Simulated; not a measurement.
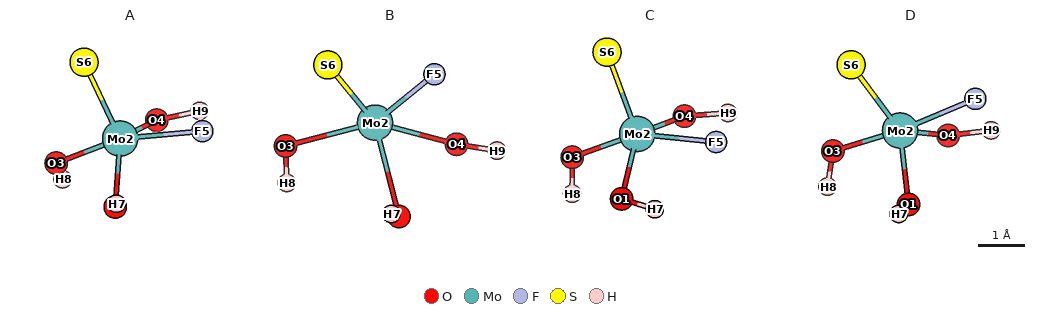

4 geometries from one relaxation of MoH₃SO₃F (coarse preliminary run), in shuffled order. A ball-and-stick model, seen at a tilt.

The start comes from a force field.

These are results of an electronic-structure code, RKS PBE-D4/def2-SVP, not measurements. Settings: force threshold 0.03 eV/Å; at most 200 steps.

Order the frames from highest to lowest energy.

B, D, A, C. They are steps 0, 5, 13, 25, at +542.3 kJ/mol, +53.6 kJ/mol, +6.35 kJ/mol relative to the last. The energy falls by 542.3 kJ/mol in 22 accepted moves (25 points after the start). Largest force component: 5.1 eV/Å at the start, 0.006 eV/Å at the end. The line search rejected the trial steps at points 9, 12, 20 of the run, counted from 0. F5 moves most after the best rigid fit: 1.58 Å. Largest moves by element: F 1.58 Å, O 1.25 Å, H 1.07 Å, S 0.53 Å, Mo 0.45 Å. Some distances before and after: O1–Mo2 2.261 → 1.901 Å, Mo2–O3 2.066 → 1.871 Å, Mo2–F5 2.059 → 1.918 Å, Mo2–O4 1.987 → 1.901 Å. Bond angles that change, for instance: O1–Mo2–O4 70.8° → 139.9°, Mo2–O4–H9 168.5° → 115.4°, O3–Mo2–O4 140.0° → 90.8°.

Timing: the run behind this (9 atoms in its input) took 50 s of wall time on 4 threads of Arm Neoverse V2. The command was `dft run in.yaml --threads 4 --pin off --events-out ev --progress --plain --max-ram 11315MiB`. The host was shared, and the program was a development build.
